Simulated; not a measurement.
# Geometry relaxation of Ga$_{6}$Sb$_{6}$ (part 3 of 3)

The same run, continued: Ga$_{6}$Sb$_{6}$ (Ga6Sb6 zinc blende bond rod); RKS PBE-D4/def2-SVP.

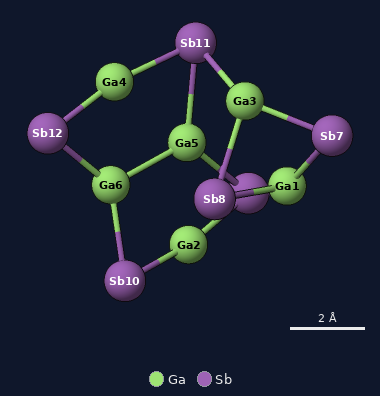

**Figure 1.** The geometry at step 35 of the log (ball-and-stick view, seen at a tilt; atoms are numbered from 1 in the order of the input).

Trajectory as extended XYZ, continued
```
12
Properties=species:S:1:pos:R:3:forces:R:3 step=28 energy=-353418.81997
Ga   -1.6810    0.4262   -1.9291   -0.0442   0.0042  -0.0058
Ga   -1.3921    2.2989    0.9488   -0.0231   0.0197   0.0929
Ga    0.4412   -1.6547   -1.9707   -0.0080  -0.0478   0.0072
Ga    2.3020   -1.3577    0.9266    0.0180  -0.0399   0.1851
Ga    0.7477    0.7523   -0.2822    0.0089   0.0128  -0.0562
Ga    0.2331    0.2354    2.2633    0.0308  -0.0276   0.0477
Sb   -1.4887   -1.4678   -3.6980    0.0186   0.0059   0.0665
Sb   -1.2750   -1.3142    0.1148    0.0169   0.0224  -0.0718
Sb   -0.6629    2.8189   -1.4963   -0.0007   0.0357  -0.0877
Sb   -1.7397    1.5903    3.3317    0.0217  -0.0477   0.0029
Sb    2.8266   -0.6347   -1.5234    0.0182   0.0142  -0.0620
Sb    1.6685   -1.6764    3.3485   -0.0570   0.0481  -0.1190
12
Properties=species:S:1:pos:R:3:forces:R:3 step=29 energy=-353418.82296
Ga   -1.7196    0.4651   -1.9206    0.0651  -0.0118  -0.0505
Ga   -1.3735    2.3600    0.9794   -0.0278  -0.0865   0.1791
Ga    0.4746   -1.7008   -1.9380   -0.0084   0.0730  -0.0400
Ga    2.3806   -1.3398    0.9612   -0.0506  -0.0085   0.1195
Ga    0.7492    0.7614   -0.3377    0.0065  -0.0064   0.0293
Ga    0.2567    0.2529    2.1867   -0.0197   0.0253   0.1396
Sb   -1.5033   -1.4994   -3.6050   -0.0310  -0.0307  -0.0443
Sb   -1.2841   -1.2981    0.0795   -0.0201  -0.0150   0.0586
Sb   -0.6817    2.8497   -1.5016    0.0163  -0.0217  -0.0311
Sb   -1.7532    1.5135    3.3300    0.1084   0.0133  -0.2173
Sb    2.8509   -0.6415   -1.5243   -0.0503   0.0165   0.0000
Sb    1.5830   -1.7063    3.3245    0.0115   0.0525  -0.1428
12
Properties=species:S:1:pos:R:3:forces:R:3 step=30 energy=-353418.83184
Ga   -1.6986    0.4493   -1.9548    0.0109   0.0220   0.0360
Ga   -1.3780    2.3341    0.9808    0.0049  -0.0106  -0.0615
Ga    0.4562   -1.6728   -1.9661    0.0272   0.0115   0.0415
Ga    2.3658   -1.3402    0.9727   -0.0137  -0.0013  -0.0297
Ga    0.7529    0.7694   -0.3097   -0.0169  -0.0285  -0.0242
Ga    0.2713    0.2589    2.2274   -0.0083   0.0062  -0.0180
Sb   -1.5167   -1.5153   -3.6414   -0.0008  -0.0047   0.0146
Sb   -1.2838   -1.2877    0.0814   -0.0202  -0.0094  -0.0122
Sb   -0.6840    2.8362   -1.5024    0.0094   0.0184   0.0088
Sb   -1.7316    1.5253    3.3278   -0.0250   0.0072   0.0409
Sb    2.8336   -0.6354   -1.5133    0.0108   0.0073  -0.0067
Sb    1.5925   -1.7053    3.3315    0.0217  -0.0181   0.0105
12
Properties=species:S:1:pos:R:3:forces:R:3 step=32 energy=-353418.83470
Ga   -1.6716    0.4829   -1.9626   -0.0244   0.0083   0.0074
Ga   -1.3869    2.2889    0.9473    0.0001   0.0236  -0.0335
Ga    0.4537   -1.6586   -1.9296    0.0130  -0.0227  -0.0124
Ga    2.3661   -1.3295    0.9587    0.0265  -0.0082   0.0230
Ga    0.7533    0.7654   -0.3048    0.0236   0.0151  -0.0129
Ga    0.2849    0.2554    2.2344    0.0073  -0.0092   0.0028
Sb   -1.5361   -1.5376   -3.5860   -0.0061  -0.0093  -0.0102
Sb   -1.3234   -1.2552    0.0901   -0.0147   0.0221  -0.0340
Sb   -0.6555    2.8637   -1.5041    0.0164  -0.0090  -0.0060
Sb   -1.7635    1.4881    3.2938   -0.0244  -0.0220   0.0579
Sb    2.8400   -0.6334   -1.5225   -0.0298   0.0064  -0.0047
Sb    1.6185   -1.7136    3.3192    0.0124   0.0048   0.0227
12
Properties=species:S:1:pos:R:3:forces:R:3 step=33 energy=-353418.84627
Ga   -1.6383    0.5666   -2.0459   -0.0380  -0.0908   0.0457
Ga   -1.3857    2.2262    0.9091   -0.0689  -0.0363   0.0318
Ga    0.4123   -1.6525   -1.8927    0.0212  -0.0217  -0.0056
Ga    2.4556   -1.2703    1.0041   -0.0033  -0.0757   0.0679
Ga    0.7749    0.7752   -0.2887    0.0520  -0.0099  -0.1171
Ga    0.3449    0.2455    2.2382   -0.0956  -0.0084   0.0883
Sb   -1.6127   -1.5961   -3.5053    0.0457   0.0733   0.0280
Sb   -1.4205   -1.1262    0.0723   -0.1371   0.0506   0.0229
Sb   -0.6140    2.9157   -1.5019    0.1037   0.0330  -0.0243
Sb   -1.8508    1.3287    3.2217    0.1074  -0.0742  -0.0949
Sb    2.8229   -0.6897   -1.5233   -0.0412   0.0730  -0.0162
Sb    1.6909   -1.7065    3.3463    0.0543   0.0869  -0.0265
12
Properties=species:S:1:pos:R:3:forces:R:3 step=34 energy=-353418.87698
Ga   -1.6121    0.6443   -2.1068   -0.0359  -0.2185  -0.0042
Ga   -1.3987    2.1479    0.8563   -0.0847  -0.0028  -0.0025
Ga    0.3620   -1.6465   -1.8413    0.0020  -0.0129  -0.0575
Ga    2.5277   -1.2321    1.0381   -0.0045  -0.0902   0.0123
Ga    0.7913    0.7728   -0.2761    0.0708  -0.0095  -0.1288
Ga    0.3939    0.2267    2.2460   -0.1863   0.0056   0.1110
Sb   -1.6642   -1.6192   -3.4488    0.1008   0.1817   0.0686
Sb   -1.5343   -1.0029    0.0717   -0.1797   0.0551   0.1519
Sb   -0.5499    2.9586   -1.5019    0.1108   0.0275   0.0332
Sb   -1.9277    1.1704    3.1371    0.2201  -0.1286  -0.1809
Sb    2.7966   -0.7347   -1.5257   -0.0579   0.0702   0.0194
Sb    1.7951   -1.6688    3.3852    0.0446   0.1224  -0.0225
12
Properties=species:S:1:pos:R:3:forces:R:3 step=35 energy=-353418.93834
Ga   -1.6065    0.6830   -2.1165   -0.0276  -0.2285  -0.0300
Ga   -1.4161    2.0987    0.8031   -0.0412   0.1170  -0.0835
Ga    0.3007   -1.6476   -1.7844   -0.0444  -0.0102  -0.1091
Ga    2.5678   -1.2288    1.0546    0.0002  -0.0633  -0.0391
Ga    0.8034    0.7676   -0.2727    0.0777   0.0023  -0.0310
Ga    0.4297    0.2140    2.2493   -0.1043   0.0047   0.0458
Sb   -1.6637   -1.5844   -3.4570    0.1255   0.1847   0.0642
Sb   -1.6328   -0.9085    0.1226   -0.1648  -0.0199   0.1834
Sb   -0.4828    2.9754   -1.5063    0.0492  -0.0013   0.0852
Sb   -1.9772    1.0141    3.0383    0.1718  -0.1255  -0.1232
Sb    2.7561   -0.7698   -1.5294   -0.0484   0.0278   0.0510
Sb    1.9010   -1.5971    3.4322    0.0063   0.1122  -0.0138
12
Properties=species:S:1:pos:R:3:forces:R:3 step=36 energy=-353419.00313
Ga   -1.6236    0.6779   -2.0862   -0.0298  -0.0843   0.0555
Ga   -1.4239    2.1024    0.7557   -0.0401   0.1280   0.0385
Ga    0.2295   -1.6548   -1.7416   -0.0701  -0.0244  -0.0560
Ga    2.5931   -1.2487    1.0649   -0.0180  -0.0420  -0.0076
Ga    0.8190    0.7692   -0.2725    0.0449  -0.0251   0.1105
Ga    0.4686    0.2169    2.2457    0.0682   0.0300  -0.0659
Sb   -1.6175   -1.5065   -3.5217    0.1102   0.0897  -0.0075
Sb   -1.7229   -0.8520    0.2191   -0.0893  -0.1120   0.0023
Sb   -0.4335    2.9699   -1.5109   -0.0031  -0.0176  -0.0205
Sb   -2.0013    0.8559    2.9280    0.0325  -0.0030  -0.0406
Sb    2.7054   -0.8078   -1.5267   -0.0052   0.0007   0.0166
Sb    1.9866   -1.5060    3.4802   -0.0003   0.0601  -0.0254
12
Properties=species:S:1:pos:R:3:forces:R:3 step=37 energy=-353419.04236
Ga   -1.6822    0.6462   -2.0178   -0.0206  -0.1672  -0.0188
Ga   -1.4266    2.1508    0.7578    0.0337   0.1028  -0.0377
Ga    0.1763   -1.6798   -1.7121   -0.0793  -0.0127  -0.0538
Ga    2.5819   -1.2963    1.0604    0.0183  -0.0085  -0.0229
Ga    0.8227    0.7643   -0.2527    0.0118  -0.0109   0.0087
Ga    0.5164    0.2505    2.2478    0.0111   0.0510  -0.0704
Sb   -1.5026   -1.4042   -3.6412    0.0692   0.1260   0.1424
Sb   -1.7666   -0.8702    0.2824   -0.0245  -0.0630  -0.1088
Sb   -0.4390    2.9349   -1.5433   -0.0178  -0.0185   0.0817
Sb   -1.9998    0.8043    2.8787    0.0079  -0.0030   0.0236
Sb    2.6658   -0.8394   -1.5295   -0.0057  -0.0035   0.0527
Sb    2.0333   -1.4443    3.5032   -0.0042   0.0075   0.0033
12
Properties=species:S:1:pos:R:3:forces:R:3 step=38 energy=-353419.05416
Ga   -1.7431    0.6199   -1.9554    0.0406   0.0438  -0.0034
Ga   -1.3995    2.2103    0.7878   -0.0324  -0.0755   0.1354
Ga    0.1487   -1.7332   -1.6901   -0.0442   0.0319   0.0561
Ga    2.5990   -1.3259    1.0696   -0.0245   0.0071   0.1346
Ga    0.8214    0.7560   -0.2896   -0.0215  -0.0302   0.0161
Ga    0.5494    0.3008    2.1964    0.0058  -0.0210  -0.0083
Sb   -1.4166   -1.2919   -3.6742   -0.0143  -0.0228  -0.0787
Sb   -1.7979   -0.9164    0.2768    0.0496   0.0143   0.0402
Sb   -0.4638    2.9152   -1.5321    0.0089   0.0144  -0.1210
Sb   -1.9909    0.7495    2.8394   -0.0223   0.0329  -0.0293
Sb    2.6466   -0.8884   -1.5104    0.0313   0.0166  -0.1050
Sb    2.0265   -1.3792    3.5157    0.0230  -0.0115  -0.0365
12
Properties=species:S:1:pos:R:3:forces:R:3 step=39 energy=-353419.05586
Ga   -1.7245    0.5999   -1.9677   -0.0341   0.0991   0.0084
Ga   -1.3858    2.2048    0.8067    0.0034   0.0146  -0.0337
Ga    0.1228   -1.7192   -1.6893    0.0616  -0.0384   0.0287
Ga    2.6039   -1.3057    1.0777    0.0019  -0.0065  -0.0640
Ga    0.8151    0.7459   -0.2848    0.0081   0.0153  -0.0332
Ga    0.5412    0.2915    2.2029    0.0050  -0.0287   0.0285
Sb   -1.3982   -1.2858   -3.7120   -0.0200  -0.0288  -0.0031
Sb   -1.7908   -0.9050    0.2924   -0.0133  -0.0373   0.0015
Sb   -0.4753    2.9037   -1.5437    0.0005  -0.0026   0.0201
Sb   -1.9977    0.7653    2.8585    0.0098  -0.0085  -0.0207
Sb    2.6351   -0.8951   -1.5245   -0.0134   0.0065   0.0549
Sb    2.0339   -1.3837    3.5177   -0.0094   0.0154   0.0127
12
Properties=species:S:1:pos:R:3:forces:R:3 step=40 energy=-353419.05821
Ga   -1.7255    0.6226   -1.9651   -0.0036  -0.0236  -0.0206
Ga   -1.3924    2.2010    0.7926    0.0196   0.0216  -0.0300
Ga    0.1423   -1.7208   -1.6816    0.0079  -0.0061   0.0019
Ga    2.5980   -1.3129    1.0715    0.0115   0.0068  -0.0197
Ga    0.8148    0.7506   -0.2848    0.0096   0.0078   0.0000
Ga    0.5353    0.2778    2.2028   -0.0032   0.0138   0.0014
Sb   -1.4206   -1.3053   -3.6779   -0.0079   0.0062  -0.0074
Sb   -1.7885   -0.9125    0.2839   -0.0077   0.0201  -0.0070
Sb   -0.4646    2.9180   -1.5460   -0.0097  -0.0162   0.0363
Sb   -1.9999    0.7675    2.8470   -0.0019  -0.0205   0.0204
Sb    2.6463   -0.8782   -1.5218   -0.0108  -0.0062   0.0139
Sb    2.0345   -1.3912    3.5134   -0.0039  -0.0038   0.0108
12
Properties=species:S:1:pos:R:3:forces:R:3 step=41 energy=-353419.05860
Ga   -1.7282    0.6221   -1.9758    0.0039  -0.0045  -0.0025
Ga   -1.3891    2.2035    0.7979   -0.0051  -0.0119   0.0238
Ga    0.1387   -1.7237   -1.6832   -0.0130   0.0029   0.0096
Ga    2.6040   -1.3099    1.0742   -0.0035  -0.0008   0.0137
Ga    0.8171    0.7518   -0.2847   -0.0093  -0.0032   0.0006
Ga    0.5395    0.2818    2.2032   -0.0016   0.0017   0.0013
Sb   -1.4209   -1.3082   -3.6846    0.0046   0.0078   0.0069
Sb   -1.7950   -0.9025    0.2791    0.0063  -0.0145  -0.0065
Sb   -0.4668    2.9150   -1.5389    0.0093   0.0117  -0.0217
Sb   -1.9982    0.7576    2.8480   -0.0012   0.0093  -0.0026
Sb    2.6425   -0.8836   -1.5181    0.0070   0.0014  -0.0167
Sb    2.0360   -1.3872    3.5167    0.0025   0.0000  -0.0058
```

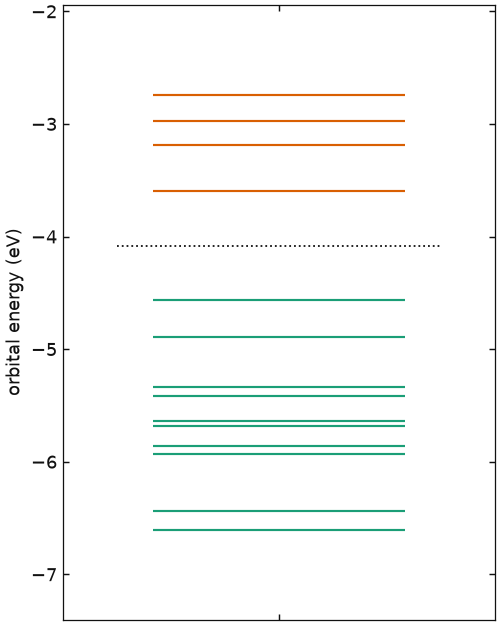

**Figure 2.** Orbital energies near the frontier; the dotted line parts filled from empty levels, and levels within 0.02 eV of each other stand side by side. Highest filled −4.57 eV, lowest empty −3.60 eV, 0.97 eV apart.

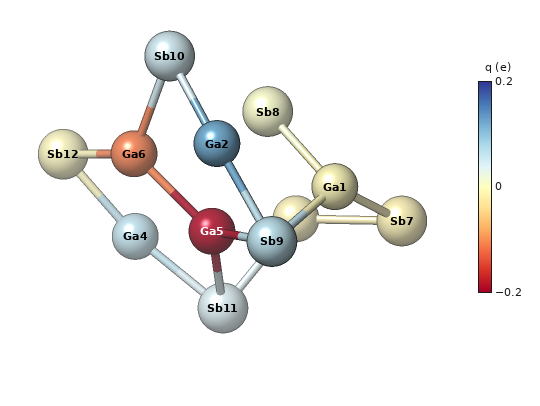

**Figure 3.** Mulliken charges, as the colour of each atom (ball-and-stick view, seen at a tilt; atoms are numbered from 1 in the order of the input; Mulliken charges depend strongly on the basis). By element: Ga −0.19 to +0.12 and Sb −0.02 to +0.06 e.

The run was set up as follows.

The input
```yaml
crystal:
  periodic: [false, false, false]
  atoms:
    - {symbol: Ga, position_ang: [-2.282300, 0.774800, -3.807500]}
    - {symbol: Ga, position_ang: [-2.307000, 0.776100, 2.294200]}
    - {symbol: Ga, position_ang: [0.754400, -2.278800, -3.807000]}
    - {symbol: Ga, position_ang: [0.766900, -2.287100, 2.295700]}
    - {symbol: Ga, position_ang: [0.751500, 0.760100, -0.769700]}
    - {symbol: Ga, position_ang: [0.771500, 0.763100, 5.333100]}
    - {symbol: Sb, position_ang: [-0.774200, -0.766400, -5.337400]}
    - {symbol: Sb, position_ang: [-0.766600, -0.743100, 0.777600]}
    - {symbol: Sb, position_ang: [-0.803200, 2.259200, -2.290100]}
    - {symbol: Sb, position_ang: [-0.768800, 2.290700, 3.815800]}
    - {symbol: Sb, position_ang: [2.319300, -0.779200, -2.293200]}
    - {symbol: Sb, position_ang: [2.318100, -0.752800, 3.822400]}
basis:
  gaussian: {orbitals: def2-SVP}
hamiltonian: {xc: pbe, dispersion: d4}
scf: {lower_state_search: "off"}
output: {orbitals: {seedname: orbitals}}
relax: {f_tol: 0.03, max_steps: 70}
```

Command:
```bash
dft run in.yaml --threads 2 --pin off --events-out ev --progress --plain --max-ram 32768MiB --backend cuda --devices 0, --max-vram 18GiB
```

Results in brief

```json
{"quantity": "outcome", "value": "converged"}
{"quantity": "total energy", "value": "−353419.0586 eV"}
{"quantity": "mean-field energy", "value": "−353417.3213 eV"}
{"quantity": "dispersion energy", "value": "−1.7373 eV"}
{"quantity": "HOMO", "value": "−4.57 eV"}
{"quantity": "LUMO", "value": "−3.60 eV"}
{"quantity": "largest force (length of the vector) at the end", "value": "0.027 eV/Å"}
{"quantity": "dipole moment", "value": "1.77 D"}
{"quantity": "hardware", "value": "2 CPU threads and a GPU, shared host"}
{"quantity": "wall time", "value": "2 min (CPU time 2.9 min)"}
{"quantity": "peak memory", "value": "1 GiB"}
```

Hardware: one NVIDIA H100 GPU, with 2 threads of AMD EPYC 7R13. The machine and GPU were shared with other jobs. The program was a development build.
